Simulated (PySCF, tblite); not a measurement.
# C₃H₃F₄I: NMR shieldings

Aim: compute the NMR shieldings of C₃H₃F₄I (`FC(F)C(F)(F)CI`).

Computed with tblite 0.8.0 and PySCF 2.14.0 and routines of our own; the level stands in each step. Atoms count from 0.

## Step 1: The starting structure

11 atoms, charge 0, multiplicity 1; geometry from: force field or distance geometry start.

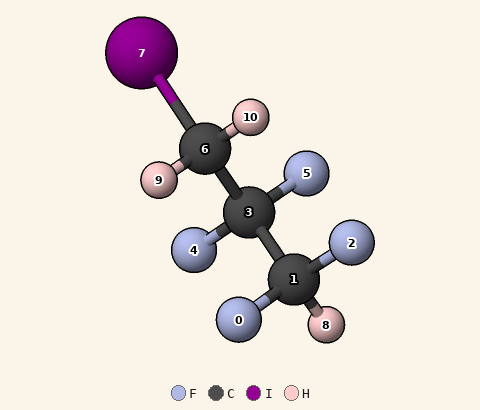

The starting geometry (fluorine light blue, carbon dark grey, iodine purple, hydrogen pink).

## Step 2: Optimising the geometry with GFN2-xTB

Job settings and geometry (Å):

```
{"job": {"kind": "relax", "xc": "GFN2-xTB", "basis": "xTB"}, "charge": 0, "multiplicity": 1}
F     -1.750400     0.778700    -0.729500
C     -1.348500    -0.102300     0.203700
F     -1.390200     0.548800     1.405000
C      0.075900    -0.564200    -0.084800
F      0.093000    -1.242300    -1.254700
F      0.449700    -1.471100     0.871600
C      1.049000     0.603300    -0.117900
I      3.073800    -0.036200    -0.519800
H     -2.043000    -0.945500     0.243600
H      0.750500     1.310700    -0.889000
H      1.045600     1.122700     0.845800
```

Run with:

```
> OMP_NUM_THREADS=1 python heavy_run.py task.json out
```

This one command runs all jobs of the session in turn.

Log:

```text
step      E/eV     max force
  0    -835.02369    1.078
  1    -835.04737    0.311
  2    -835.05146    0.131
  3    -835.05308    0.092
  4    -835.05368    0.064
  5    -835.05397    0.045
  6    -835.05419    0.046
  7    -835.05430    0.027
  8    -835.05435    0.019
  9    -835.05439    0.024
 10    -835.05442    0.020
 11    -835.05445    0.015
 12    -835.05448    0.011
 13    -835.05450    0.012
 14    -835.05451    0.010
 15    -835.05452    0.008
```

Along the way:

| step | energy from step 0 (eV) | largest force (eV/Å) |
| --- | --- | --- |
| 0 | 0.0000 | 1.0776 |
| 1 | -0.0237 | 0.3111 |
| 2 | -0.0278 | 0.1309 |
| 3 | -0.0294 | 0.0924 |
| 4 | -0.0300 | 0.0641 |
| 5 | -0.0303 | 0.0451 |
| 6 | -0.0305 | 0.0461 |
| 7 | -0.0306 | 0.0274 |
| 8 | -0.0307 | 0.0193 |
| 9 | -0.0307 | 0.0244 |
| 10 | -0.0307 | 0.0195 |
| 11 | -0.0308 | 0.0151 |
| 12 | -0.0308 | 0.0114 |
| 13 | -0.0308 | 0.0116 |
| 14 | -0.0308 | 0.0100 |
| 15 | -0.0308 | 0.0085 |

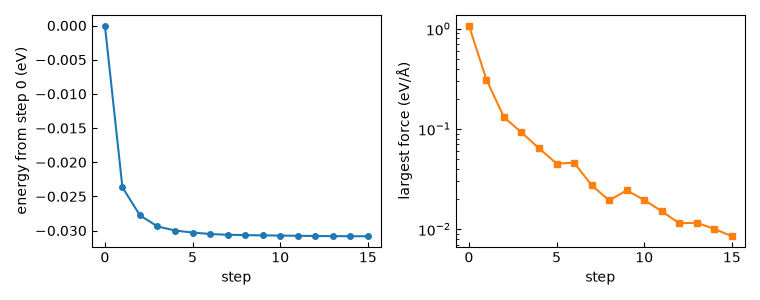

Energy and force, step by step.

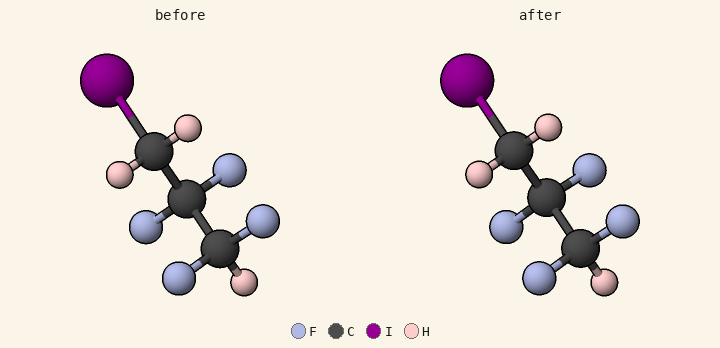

Before and after, at one scale.

Close pairs (by a distance rule), those that changed most:

| bond | before (Å) | after (Å) | change (Å) |
| --- | --- | --- | --- |
| C1–C3 | 1.525 | 1.550 | +0.025 |
| C1–F2 | 1.367 | 1.346 | -0.021 |
| C6–I7 | 2.161 | 2.142 | -0.019 |
| C3–F5 | 1.370 | 1.355 | -0.015 |
| C3–C6 | 1.520 | 1.512 | -0.008 |
| C6–H10 | 1.095 | 1.088 | -0.007 |
| C1–H8 | 1.093 | 1.099 | +0.006 |
| C3–F4 | 1.352 | 1.355 | +0.002 |

The end geometry stands in the next job.

## Step 3: Vibrational analysis with GFN2-xTB

Job settings and geometry (Å):

```
{"job": {"kind": "ir", "xc": "GFN2-xTB", "basis": "xTB"}, "charge": 0, "multiplicity": 1}
F     -1.754892     0.774044    -0.726260
C     -1.353521    -0.100506     0.214826
F     -1.396984     0.544664     1.395371
C      0.098192    -0.556140    -0.079094
F      0.083897    -1.234970    -1.251381
F      0.440830    -1.463340     0.867011
C      1.058927     0.610580    -0.114933
I      3.063409    -0.026995    -0.520016
H     -2.049104    -0.951244     0.240343
H      0.760362     1.297476    -0.903746
H      1.054309     1.109100     0.851916
```

Log:

```text
mode    cm-1     km/mol
  1      50.7      1.71
  2      61.4      9.56
  3     105.6      0.62
  4     145.9      9.74
  5     182.8      2.03
  6     319.2      1.45
  7     336.8      0.48
  8     470.8     44.35
  9     472.3      0.13
 10     505.5     14.48
 11     564.0      4.26
 12     692.6     52.58
 13     809.2     17.05
 14     826.1      2.25
 15    1016.1    102.26
 16    1051.8    111.63
 17    1073.7    176.87
 18    1114.4      8.20
 19    1156.2     78.93
 20    1176.0     76.83
 21    1232.9     12.22
 22    1242.6      7.35
 23    1267.6     39.78
 24    1394.1     10.44
 25    2934.1      8.52
 26    3018.0      2.90
 27    3026.0      0.05
```

Which atoms move in the most intense modes:

| cm⁻¹ | km/mol | atoms |
| --- | --- | --- |
| 471 | 44.4 | F5 26 %, F4 26 %, C6 12 % |
| 693 | 52.6 | C6 44 %, F5 13 %, F4 13 % |
| 1016 | 102.3 | C3 41 %, H9 20 %, H10 20 % |
| 1052 | 111.6 | C3 43 %, C1 25 % |
| 1074 | 176.9 | C1 59 %, F2 16 %, F0 16 % |
| 1156 | 78.9 | C3 48 %, C1 24 % |
| 1176 | 76.8 | H9 31 %, H10 31 %, C3 31 % |
| 1268 | 39.8 | H8 48 %, C3 23 %, C1 23 % |

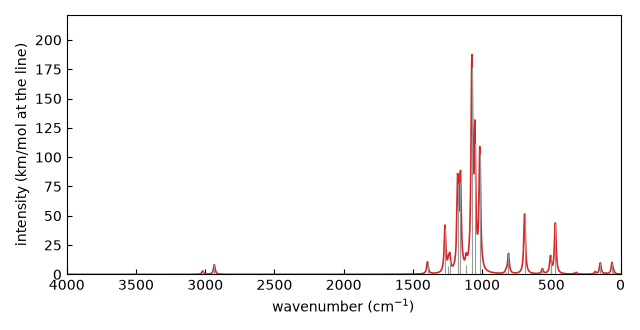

The infrared spectrum from these modes, unscaled. Lines are broadened to a width of 14 cm⁻¹ (Lorentzian).

## Step 4: Geometry optimisation at PBE0-D3(BJ)/def2-SVP

Job settings and geometry (Å):

```
{"job": {"xc": "PBE0", "basis": "def2-SVP", "d3": "d3bj", "grid": 1, "maxiter": 30, "shake": 0.01, "kind": "geom"}, "charge": 0, "multiplicity": 1}
F     -1.734480     0.748490    -0.722080
C     -1.359200    -0.105030     0.212670
F     -1.417180     0.542340     1.386720
C      0.131420    -0.553880    -0.082620
F      0.081080    -1.241650    -1.261930
F      0.436920    -1.458520     0.864630
C      1.068500     0.608580    -0.114690
I      3.078870    -0.021540    -0.525070
H     -2.050930    -0.945840     0.259690
H      0.757670     1.295040    -0.893720
H      1.045440     1.106180     0.860740
```

Log:

```text
step   0  E = -812.30971717  max force = 0.034952
step   1  E = -812.30836054  max force = 0.026417
step   2  E = -812.31184845  max force = 0.012021
step   3  E = -812.31290982  max force = 0.003898
step   4  E = -812.31299964  max force = 0.000890
step   5  E = -812.31302084  max force = 0.000494
step   6  E = -812.31303483  max force = 0.000774
step   7  E = -812.31303804  max force = 0.000613
step   8  E = -812.31303877  max force = 0.000271
optimisation converged
```

Wall time 92 s (1 thread of Arm Neoverse V1, shared host); peak memory 0.56 GiB.

Along the way: (the energy doesn't fall at every step)

| step | energy from step 0 (eV) | largest force component (eV/Å) |
| --- | --- | --- |
| 0 | 0.0000 | 1.7973 |
| 1 | 0.0369 | 1.3584 |
| 2 | -0.0580 | 0.6181 |
| 3 | -0.0869 | 0.2004 |
| 4 | -0.0893 | 0.0458 |
| 5 | -0.0899 | 0.0254 |
| 6 | -0.0903 | 0.0398 |
| 7 | -0.0904 | 0.0315 |
| 8 | -0.0904 | 0.0139 |

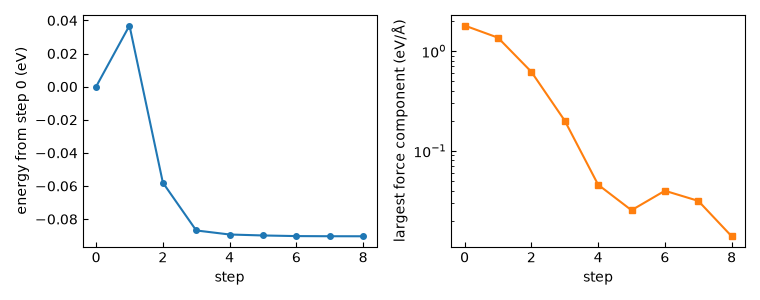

Energy and force, step by step.

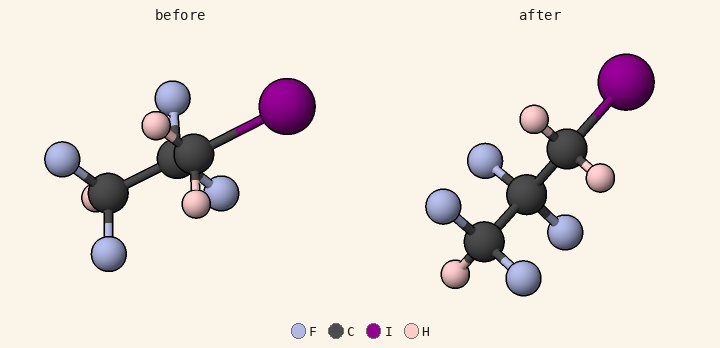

The geometry before (left) and after (right).

Close pairs (by a distance rule), those that changed most:

| bond | before (Å) | after (Å) | change (Å) |
| --- | --- | --- | --- |
| C1–C3 | 1.584 | 1.534 | -0.050 |
| F0–C1 | 1.320 | 1.343 | +0.023 |
| C3–F4 | 1.366 | 1.348 | -0.018 |
| C1–H8 | 1.090 | 1.104 | +0.014 |
| C3–C6 | 1.493 | 1.507 | +0.013 |
| C6–H9 | 1.084 | 1.096 | +0.012 |
| C6–I7 | 2.146 | 2.139 | -0.007 |
| C3–F5 | 1.345 | 1.348 | +0.003 |

The next job starts from the end point, and lists it.

| at the end point | value |
| --- | --- |
| point group (found at 0.08 Å tolerance) | Cs |
| rotational constants (GHz, main isotopes) | 2.734, 0.516, 0.516 |
| dipole moment (D) | 1.03 |

## Step 5: NMR shieldings: PBE0/pcSseg-1 I:us-x2c-TZVPall-2c, spin–orbit

Job settings and geometry (Å):

```
{"job": {"kind": "hnmr", "xc": "PBE0", "basis": {"default": "pcSseg-1", "I": "us-x2c-TZVPall-2c"}, "rel": "so"}, "charge": 0, "multiplicity": 1}
F     -1.116951     1.680191    -0.233516
C     -0.898035     0.741486     0.702132
F     -0.044325     1.234630     1.614343
C     -0.276440    -0.497672     0.045098
F     -1.187865    -0.974946    -0.825551
F     -0.113071    -1.415644     1.018370
C      1.027527    -0.184180    -0.641390
I      1.909108    -1.892109    -1.580665
H     -1.850950     0.472950     1.190108
H      0.857847     0.568539    -1.419683
H      1.745368     0.195379     0.094792
```

Level: PBE0/pcSseg-1 I:us-x2c-TZVPall-2c GIAO NMR shielding, X2C with spin-orbit coupling, screened-nuclear two-electron part, Gaussian nuclei, gas phase.

Log:

```text
spin-free SCF
coarse grid: 52184 points
cycle   1  E = -7630.4821029201  dE =  8.686e-01  |g| = 9.715e-01  |ddm| = 9.423e+00
cycle   2  E = -7630.2816187631  dE =  2.005e-01  |g| = 1.506e+00  |ddm| = 1.345e+00
cycle   3  E = -7630.6314582274  dE = -3.498e-01  |g| = 7.519e-02  |ddm| = 8.608e-01
cycle   4  E = -7630.6317201324  dE = -2.619e-04  |g| = 6.432e-02  |ddm| = 9.676e-02
cycle   5  E = -7630.6326015870  dE = -8.815e-04  |g| = 1.037e-02  |ddm| = 5.571e-02
cycle   6  E = -7630.6326186307  dE = -1.704e-05  |g| = 2.571e-03  |ddm| = 9.503e-03
cycle   7  E = -7630.6326194177  dE = -7.870e-07  |g| = 2.496e-04  |ddm| = 1.883e-03
final grid: 110200 points
cycle   8  E = -7630.6307315000  dE = -7.605e-07  |g| = 1.177e-03  |ddm| = 1.700e-03
cycle   9  E = -7630.6307314819  dE =  1.812e-08  |g| = 4.249e-04  |ddm| = 5.250e-04
cycle  10  E = -7630.6307314716  dE =  1.032e-08  |g| = 4.787e-04  |ddm| = 6.828e-04
cycle  11  E = -7630.6307315165  dE = -4.493e-08  |g| = 5.064e-05  |ddm| = 3.795e-04
cycle  12  E = -7630.6307315168  dE = -3.492e-10  |g| = 6.395e-06  |ddm| = 3.376e-05
converged SCF energy = -7630.6307315168
two-component SCF
cycle   1  E = -7629.6976983567  dE = -7.630e+03  |FDS-SDF| = 5.761e+01
cycle   2  E = -7631.8520340762  dE = -2.154e+00  |FDS-SDF| = 3.946e-01
cycle   3  E = -7631.8529201984  dE = -8.861e-04  |FDS-SDF| = 1.312e-02
cycle   4  E = -7631.8529950636  dE = -7.487e-05  |FDS-SDF| = 5.967e-03
cycle   5  E = -7631.8530079955  dE = -1.293e-05  |FDS-SDF| = 2.261e-03
cycle   6  E = -7631.8530135250  dE = -5.530e-06  |FDS-SDF| = 9.049e-04
cycle   7  E = -7631.8530140235  dE = -4.985e-07  |FDS-SDF| = 4.324e-04
cycle   8  E = -7631.8530140723  dE = -4.881e-08  |FDS-SDF| = 8.147e-05
cycle   9  E = -7631.8530140736  dE = -1.321e-09  |FDS-SDF| = 2.051e-05
converged, E = -7631.8530140736

Field gradients (au) and densities at the nuclei (bohr^-3)
atom        Vxx        Vyy        Vzz        centre      nuclear mean
  0 F     -1.3405    -1.6090     2.9495        407.202        407.201
  1 C      0.0421     0.4523    -0.4943        114.421        114.421
  2 F     -1.3402    -1.6088     2.9490        407.202        407.201
  3 C      0.0371     0.4289    -0.4661        114.423        114.423
  4 F     -1.3673    -1.5801     2.9474        407.232        407.231
  5 F     -1.3690    -1.5797     2.9487        407.232        407.231
  6 C     -0.1069    -0.2281     0.3350        114.507        114.507
  7 I     -6.4942    -6.8306    13.3248     227677.807     225621.368
  8 H     -0.1266    -0.1333     0.2599          0.390          0.390
  9 H     -0.1371    -0.1501     0.2871          0.375          0.375
 10 H     -0.1371    -0.1500     0.2871          0.375          0.375
without picture change
  7 I                           14.4943                    483793.453

Core orbital energies (eV)
atom   shell        mean    spread
  7 I  1s       -33018.521   0.000
  7 I  2s        -5126.241   0.000
  7 I  3s        -1045.321   0.000
  7 I  4s         -187.799   0.000
  7 I  5s          -19.671   0.000
  7 I  2p1/2     -4806.103   0.000
  7 I  2p3/2     -4507.983   0.037
  7 I  3p1/2      -912.825   0.000
  7 I  3p3/2      -856.162   0.099
  7 I  4p1/2      -141.026   0.000
  7 I  4p3/2      -129.940   0.221
  7 I  3d3/2      -623.341   0.102
  7 I  3d5/2      -611.620   0.132
  7 I  4d3/2       -54.208   0.281
  7 I  4d5/2       -52.461   0.374

Shielding tensors (ppm)
atom      isotropic    diamagn.    paramagn.     s11        s22        s33       span
  0 F       327.32      471.78     -144.46     232.17     351.79     397.99     165.82
  1 C        71.92      238.53     -166.62      57.01      78.97      79.77      22.76
  2 F       327.42      471.77     -144.35     232.15     351.74     398.38     166.23
  3 C        68.32      242.85     -174.53      56.85      69.74      78.38      21.53
  4 F       304.11      472.65     -168.54     213.06     334.56     364.72     151.67
  5 F       304.52      472.64     -168.12     212.61     335.11     365.84     153.24
  6 C       190.21      246.85      -56.64     159.17     178.20     233.25      74.08
  7 I      5295.62     5093.41      202.21    4745.72    4779.85    6361.30    1615.59
  8 H        25.60       26.41       -0.80      23.63      23.93      29.25       5.62
  9 H        27.67       27.96       -0.29      18.17      27.92      36.92      18.75
 10 H        27.68       27.95       -0.27      18.19      27.94      36.90      18.71
```

Wall time 4.3 min (1 thread of Arm Neoverse V1, shared host); peak memory 1.6 GiB.

In short:

| quantity | value |
| --- | --- |
| energy from spin-orbit coupling | -1.2223 Eh |

## Step 6: NMR shieldings: PBE0/pcSseg-1 I:us-x2c-TZVPall-2c, spin-free

The job, as its differences from that of step 5:

```diff
@@ -1,2 +1,2 @@
-{"job": {"kind": "hnmr", "xc": "PBE0", "basis": {"default": "pcSseg-1", "I": "us-x2c-TZVPall-2c"}, "rel": "so"}, "charge": 0, "multiplicity": 1}
+{"job": {"kind": "hnmr", "xc": "PBE0", "basis": {"default": "pcSseg-1", "I": "us-x2c-TZVPall-2c"}, "rel": "sf"}, "charge": 0, "multiplicity": 1}
 F     -1.116951     1.680191    -0.233516
```

Method: PBE0/pcSseg-1 I:us-x2c-TZVPall-2c GIAO NMR shielding, spin-free X2C, Gaussian nuclei, gas phase.

Log:

```text
spin-free SCF
coarse grid: 52184 points
cycle   1  E = -7630.4821029201  dE =  8.686e-01  |g| = 9.715e-01  |ddm| = 9.423e+00
cycle   2  E = -7630.2816187631  dE =  2.005e-01  |g| = 1.506e+00  |ddm| = 1.345e+00
cycle   3  E = -7630.6314582274  dE = -3.498e-01  |g| = 7.519e-02  |ddm| = 8.608e-01
cycle   4  E = -7630.6317201324  dE = -2.619e-04  |g| = 6.432e-02  |ddm| = 9.676e-02
cycle   5  E = -7630.6326015870  dE = -8.815e-04  |g| = 1.037e-02  |ddm| = 5.571e-02
cycle   6  E = -7630.6326186307  dE = -1.704e-05  |g| = 2.571e-03  |ddm| = 9.503e-03
cycle   7  E = -7630.6326194177  dE = -7.870e-07  |g| = 2.496e-04  |ddm| = 1.883e-03
final grid: 110200 points
cycle   8  E = -7630.6307315000  dE = -7.605e-07  |g| = 1.177e-03  |ddm| = 1.700e-03
cycle   9  E = -7630.6307314819  dE =  1.812e-08  |g| = 4.249e-04  |ddm| = 5.250e-04
cycle  10  E = -7630.6307314716  dE =  1.032e-08  |g| = 4.787e-04  |ddm| = 6.828e-04
cycle  11  E = -7630.6307315165  dE = -4.493e-08  |g| = 5.064e-05  |ddm| = 3.795e-04
cycle  12  E = -7630.6307315168  dE = -3.492e-10  |g| = 6.395e-06  |ddm| = 3.376e-05
converged SCF energy = -7630.6307315168
check of the scalar solution
cycle   1  E = -7630.6307315168  dE = -7.631e+03  |FDS-SDF| = 6.469e+00
cycle   2  E = -7630.6326021820  dE = -1.871e-03  |FDS-SDF| = 4.867e-03
cycle   3  E = -7630.6326021835  dE = -1.501e-09  |FDS-SDF| = 1.196e-04
cycle   4  E = -7630.6326021837  dE = -1.892e-10  |FDS-SDF| = 7.363e-05
converged, E = -7630.6326021837

Field gradients (au) and densities at the nuclei (bohr^-3)
atom        Vxx        Vyy        Vzz        centre      nuclear mean
  0 F     -1.3407    -1.6090     2.9498        407.202        407.201
  1 C      0.0422     0.4520    -0.4942        114.421        114.421
  2 F     -1.3405    -1.6088     2.9493        407.202        407.201
  3 C      0.0371     0.4283    -0.4654        114.423        114.423
  4 F     -1.3682    -1.5808     2.9490        407.233        407.232
  5 F     -1.3699    -1.5804     2.9503        407.232        407.231
  6 C     -0.1103    -0.2321     0.3424        114.505        114.505
  7 I     -6.5506    -6.8906    13.4411     227511.057     225454.617
  8 H     -0.1266    -0.1332     0.2598          0.390          0.390
  9 H     -0.1369    -0.1500     0.2869          0.375          0.375
 10 H     -0.1369    -0.1499     0.2869          0.375          0.375
without picture change
  7 I                           14.6935                    483814.306

Core orbital energies (eV)
atom   shell        mean    spread
  7 I  1s       -33020.638   0.000
  7 I  2s        -5126.674   0.000
  7 I  3s        -1045.436   0.000
  7 I  4s         -187.834   0.000
  7 I  5s          -19.679   0.000
  7 I  2p        -4603.333   0.057
  7 I  3p         -874.347   0.152
  7 I  4p         -133.505   0.342
  7 I  3d         -616.360   0.148
  7 I  4d          -53.177   0.424

Shielding tensors (ppm)
atom      isotropic    diamagn.    paramagn.     s11        s22        s33       span
  0 F       326.09      471.72     -145.62     229.92     351.33     397.03     167.11
  1 C        68.97      238.33     -169.36      55.20      75.25      76.47      21.27
  2 F       326.20      471.71     -145.51     229.90     351.29     397.42     167.52
  3 C        66.95      242.63     -175.67      53.73      70.52      76.61      22.88
  4 F       304.74      472.66     -167.92     210.89     334.93     368.39     157.50
  5 F       305.05      472.65     -167.59     210.43     335.40     369.34     158.91
  6 C       158.07      245.94      -87.87     130.46     164.43     179.32      48.87
  7 I      3966.47     5558.04    -1591.57    3120.68    3147.10    5631.62    2510.94
  8 H        25.51       26.41       -0.90      23.50      23.81      29.23       5.73
  9 H        28.01       27.84        0.17      19.18      28.02      36.84      17.66
 10 H        28.02       27.82        0.20      19.20      28.04      36.83      17.63
```

It took 74 s on 1 thread of Arm Neoverse V1, shared host; peak memory 1.3 GiB.

## Step 7: Shieldings side by side

| run | I7 | C6 | C1 | C3 | F0 | F2 | F4 | time |
| --- | --- | --- | --- | --- | --- | --- | --- | --- |
| step 5, PBE0/pcSseg-1 I:us-x2c-TZVPall-2c, spin–orbit | 5295.6 | 190.2 | 71.9 | 68.3 | 327.3 | 327.4 | 304.1 | 4.3 min |
| step 6, PBE0/pcSseg-1 I:us-x2c-TZVPall-2c, spin-free | 3966.5 | 158.1 | 69.0 | 67.0 | 326.1 | 326.2 | 304.7 | 74 s |

## Step 8: Summary of results

```
                                                                               quantity                                                                              value
                                              strongest single infrared mode (GFN2-xTB)                                                              1074 cm⁻¹, 177 km/mol
                                                           zero-point energy (GFN2-xTB)                                                                      37.5 kcal/mol
                                                                            point group                                                                                 Cs
                                                   rotational constants (main isotopes)                                                               2.73, 0.52, 0.52 GHz
energy from spin-orbit coupling (step 5, PBE0/pcSseg-1 I:us-x2c-TZVPall-2c, spin–orbit)                                                                         -1.2223 Eh
                     shieldings (step 5, PBE0/pcSseg-1 I:us-x2c-TZVPall-2c, spin–orbit)  F0 327.3, C1 71.9, F2 327.4, C3 68.3, F4 304.1, F5 304.5, C6 190.2, I7 5295.6 ppm
                      shieldings (step 6, PBE0/pcSseg-1 I:us-x2c-TZVPall-2c, spin-free)  F0 326.1, C1 69.0, F2 326.2, C3 67.0, F4 304.7, F5 305.1, C6 158.1, I7 3966.5 ppm
```

In words: No mode is imaginary among the 27: a minimum at this level. The strongest single mode, at 1074 cm⁻¹, moves mainly C1. GFN2-xTB is a fitted tight-binding method: band positions and strengths are rough. Its intensities can rank the bands wrongly. Relaxing lowered the energy by 0.090 eV in 8 steps; the close pair that moved most is C1–C3, from 1.584 to 1.534 Å (PBE0/def2-SVP). No frequency check was run at this level, so the end point may be a saddle. A contracted two-component basis is stiff near heavy nuclei, so the absolute shieldings of the heavy atoms from it are rough. In step 5, I7 has the widest tensor, 1616 ppm. I7 moves most between the runs, by 1329 ppm; the labels say what changes from run to run.
